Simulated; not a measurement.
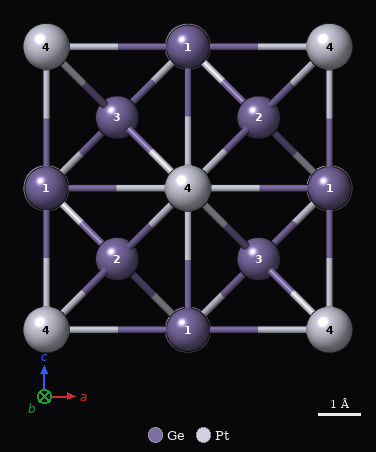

Crystalline Ge$_{3}$Pt (built on the BiF3 (D0_3)_225 type) (coarse preliminary run), before the relaxation. Style: ball-and-stick. Shown: the conventional cell (4 times the calculation's cell), along the b axis. Lengths and directions refer to the drawn axes.

Case: BiF3 (D0_3) type (Fm-3m, No. 225).

These are results of an electronic-structure code, DFT PBE, scalar-relativistic, plane waves, PAW, not measurements.

Input
```yaml
crystal:
  lattice:
    - [0.0, 3.393831781, 3.393831781]
    - [3.393831781, 0.0, 3.393831781]
    - [3.393831781, 3.393831781, 0.0]
  atoms:
    - { symbol: Ge, position: [0.5, 0.5, 0.5] }
    - { symbol: Ge, position: [0.25, 0.25, 0.25] }
    - { symbol: Ge, position: [0.75, 0.75, 0.75] }
    - { symbol: Pt, position: [0.0, 0.0, 0.0] }
basis:
  ecutwfc: 420
kpoints:
  mp_grid: { grid: [4, 4, 4] }
hamiltonian:
  xc: pbe
scf:
  occupations: { method: gaussian, width: 0.1 }
  lower_state_search: "off"
output:
  forces: true
  stress: true
  eigenvalues: true
relax:
  adjacent_minimum: "off"
  f_tol: 0.04
  max_steps: 70
  cell: { stress_tol: 0.4 }
```

Run as
```bash
dft run input.yaml --threads 1 --pin off --max-ram 2560MiB --backend cpu --events-out ev --progress --plain --runs-dir out
```

Question: What does the optimiser find from here?

Answer: After 3 accepted moves (4 points after the start) the energy has fallen by 42.9 meV per atom. All forces vanish by symmetry, so only the cell relaxes. Pressure: −7.38 GPa at the start and −0.01 GPa at the end. At 1 point the geometry stayed and the basis and grid were re-selected for the new cell (energy shift of 0.4 meV per atom at most each time). No atom moves by more than 0.005 Å relative to the cell. The volume changes by −8.8 %, with a = b = c 6.788 → 6.583 Å (−3.0 %). Some distances before and after: Ge1–Pt4 3.394 → 3.291 Å, Ge2–Pt4 2.939 → 2.850 Å. The space group stays Fm-3m (No. 225). Cost: 10 s on 1 thread of Intel(R) Xeon(R) Platinum 8375C CPU @ 2.90GHz (Ice Lake), on a shared host, peak memory 0.41 GiB.

Step by step:

```csv
step,"E − E(0), meV/atom","pressure, GPa","volume, Å³/atom",note
0,0.00,-7.38,19.545,
1,-25.92,5.84,16.824,
2,-43.14,-0.54,17.926,
3,-43.33,-0.02,17.827,
4,-42.89,-0.01,17.827,"same geometry, new basis"
```

Final geometry:

```xyz
4
Lattice="0.0000 3.2913 3.2913 3.2913 0.0000 3.2913 3.2913 3.2913 0.0000" Properties=species:S:1:pos:R:3 pbc="T T T"
Ge    3.2913    3.2913    3.2913
Ge    1.6457    1.6457    1.6457
Ge    4.9370    4.9370    4.9370
Pt    0.0000    0.0000    0.0000
```

The end point in the same view:

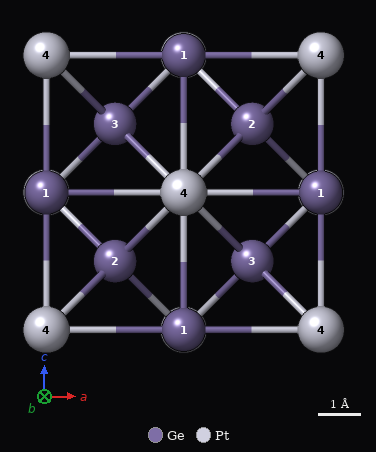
